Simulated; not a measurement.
A series of calculations on Cs26Pb28Cl81

**1. Relaxation**

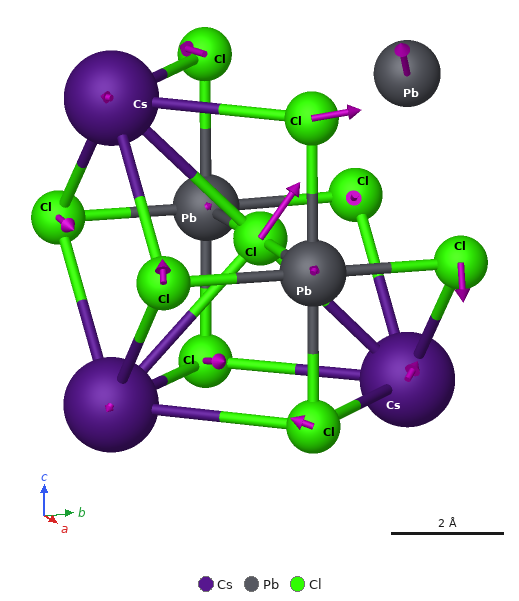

This is a relaxation of a defect cell of composition Cs26Pb28Cl81 (cell charge +1). The starting structure is drawn; purple arrows show the displacements, at their true length.

Style: ball-and-stick. Shown: the atoms within 4.2 Å of the atom that moves most (axes of the cell of the calculation (origin shifted)), slightly off an axis.

The calculation used an electronic-structure code, DFT, PBEsol, PAW, plane waves. Settings: plane-wave cutoff 420 eV; k-point mesh 1 × 1 × 1; mesh shifted by (0.25, 0.25, 0.25); no spin polarisation; atoms relaxed in a fixed cell; force threshold 0.03 eV/Å; at most 80 steps.

### What did the optimiser do to the structure, and how much energy did it gain?

The largest move is that of a Cl atom, 1.25 Å roughly along [0 1 1]. Largest moves by element: Cl 1.25 Å, Pb 1.04 Å, Cs 0.55 Å. The lattice vectors keep their values. Among the contacts that change: Cl–Cs 4.008 → 5.407 Å, Cl–Pb 3.929 → 2.862 Å, Cl–Cs 3.970 → 5.000 Å, Cl–Pb 3.962 → 3.148 Å. New near contacts form: Cl–Pb (3.93 → 2.86 Å). Near contacts open: Cl–Cs (4.01 → 5.41 Å). Among the angles between lasting bonds that change: Pb–Cl–Pb 178.5° → 134.5°, Cs–Cl–Cs 179.0° → 148.9°, Cs–Cl–Pb 89.7° → 79.7°. Over 24 geometry steps the energy falls by 3.917 eV per cell of the calculation. Largest force component: 0.35 eV/Å at the start, 0.013 eV/Å at the end.

Limits of the set-up: the cell is charged, on a uniform background, and energies carry no finite-size correction.

**2. Relaxation**

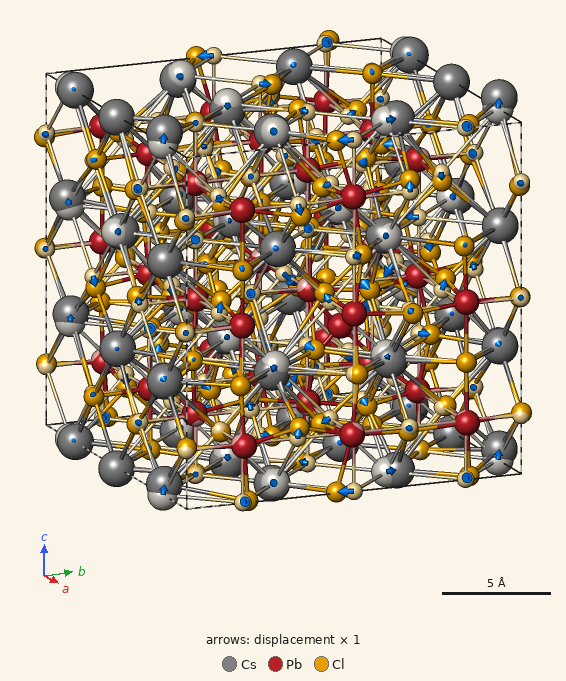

This is a relaxation of a defect cell of composition Cs₂₆Pb₂₈Cl₈₁. The starting structure is drawn faded, the final one solid; blue arrows show the displacements, at their true length.

A ball-and-stick model of the cell of the calculation (origin shifted), seen slightly off an axis.

Computed with an electronic-structure code, DFT, PBEsol, PAW, plane waves. Set-up: plane-wave cutoff 420 eV; k-point mesh 1 × 1 × 1; mesh shifted by (0.25, 0.25, 0.25); collinear spin; atoms relaxed in a fixed cell; force threshold 0.03 eV/Å; at most 80 steps.

### Atoms of which element are displaced furthest, and by how much?

Chlorine: up to 1.01 Å, against 0.72 Å for caesium.

### What did the optimiser do to the structure, and how much energy did it gain?

The largest moves, 1.01 Å, are those of Cl atoms. Largest moves by element: Cl 1.01 Å, Cs 0.72 Å, Pb 0.16 Å. The cell stays as it was. Among the contacts that change: Cl–Cs 4.008 → 5.243 Å, Cl–Cs 3.959 → 5.130 Å, Cl–Cs 3.987 → 5.148 Å, Cl–Cs 3.942 → 5.027 Å. New near contacts form: Cl–Pb (3.92 → 2.96 Å), Cl–Pb (3.96 → 2.97 Å), Cl–Pb (3.96 → 2.98 Å), Cl–Pb (3.99 → 2.99 Å). Near contacts open: Cl–Cs (4.01 → 5.24 Å). Bond angles that change, for instance: Pb–Cl–Pb 178.5° → 142.4°, Pb–Cl–Pb 179.2° → 145.0°, Pb–Cl–Pb 179.4° → 147.4°. After 19 geometry steps the energy has fallen by 2.469 eV per cell of the calculation. The largest force component goes from 0.29 to 0.025 eV/Å. Cost: 2.2 min on 1 × NVIDIA H100 80GB HBM3 with 11 threads of AMD EPYC 7R13 Processor, peak memory 3 GiB.

**3. Defect**

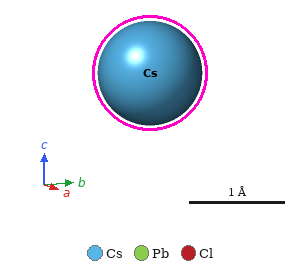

Perfect CsPbCl₃. A ball-and-stick model of the atoms within 3.3 Å of one point, seen slightly off an axis.

Method: DFT, PBEsol, PAW, plane waves. (plane-wave cutoff 420 eV; k-point mesh 1 × 1 × 1; mesh shifted by (0.25, 0.25, 0.25); collinear spin) Fermi-Dirac smearing of 0.01 eV. The axes drawn are those of the host's conventional cell.

A caesium atom is replaced by lead at the ringed place, in charge state 0. The supercell has 135 sites, and the atoms are relaxed at the host's cell.

### Predict the relaxed surroundings of the defect.

In the host the Cs atom has 12 Cl at 3.97 Å; the Pb atom ends with 4 Cl at 2.96 to 2.99 Å. Of the host's atoms, a chlorine atom moves furthest from its site, by 1.02 Å. The cell's net moment is 1.00 μB.

The relaxed defect, seen from the same direction:

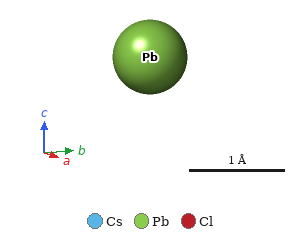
